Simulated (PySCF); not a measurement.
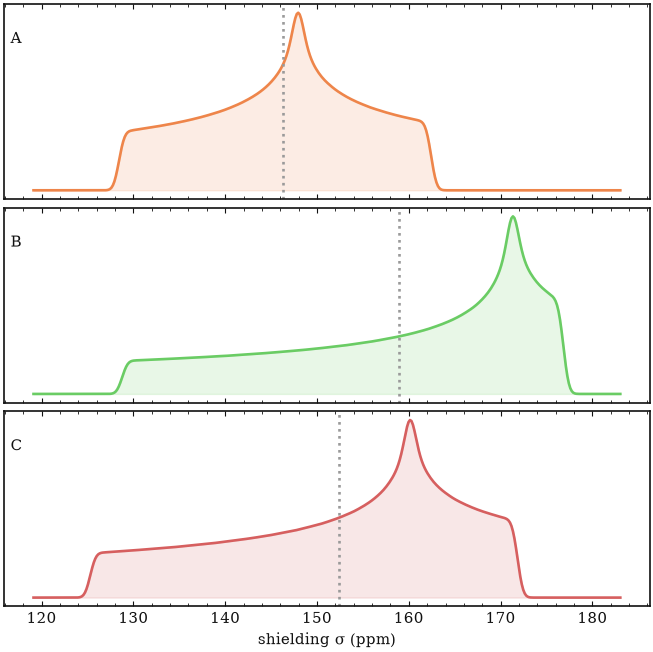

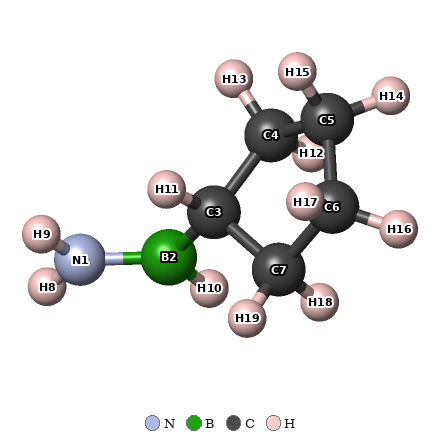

Static powder patterns (¹³C) from GIAO shielding tensors of C₅H₁₂BN, SMILES NBC1CCCC1, PBE0/pcSseg-1 with PySCF 2.14.0, at a GFN2-xTB geometry (no frequency check); absolute shielding, one fixed geometry of the isolated molecule without any motion, no dipolar terms. The dotted line is the isotropic value; skew is 3(σiso − σ22)/span.

**The patterns belong to C3, C6 and C7, from the top. Give the principal values, span and skew.**

C3: σ11, σ22, σ33 = 128, 148, 162 ppm, isotropic 146, span 34 ppm, skew −0.15; C6: σ11, σ22, σ33 = 129, 171, 177 ppm, isotropic 159, span 48 ppm, skew −0.77; C7: σ11, σ22, σ33 = 125, 160, 172 ppm, isotropic 152, span 47 ppm, skew −0.50.

Caveats: the tight-binding geometry is rougher than a DFT one and adds to the error; one conformer of a flexible molecule.

Run time: the PBE0/pcSseg-1 NMR shielding run behind this (19 atoms in its input) took 24 s of wall time on one thread of Intel Xeon 6975P-C, with a peak memory of 0.81 GiB. The host was shared with other jobs.
